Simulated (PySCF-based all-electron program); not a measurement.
```xyz
5
charge 0, multiplicity 1
C     0.0000    0.0000    0.0000
P     0.0000    0.0000    1.4221
H     0.8893    0.0000   -0.6320
H    -0.9560    0.0000   -0.5299
H     1.4290    0.0000    1.6000
```

Geometry: a fixed input geometry, not necessarily a minimum.

Work out the structure from the coordinates.

Formula CH₃P. As SMILES it reads `C=P`. All atoms lie on one plane. Coordination: 1 C trigonal planar; 1 P bent.

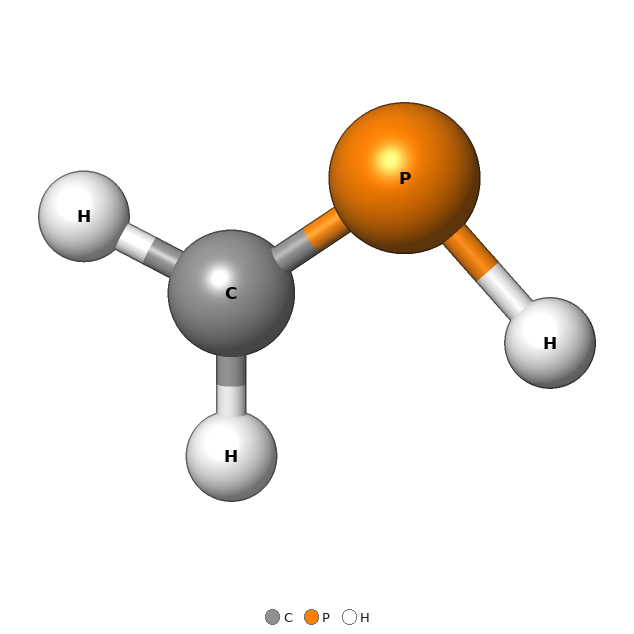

(Drawn from a calculation with PySCF-based all-electron program.)
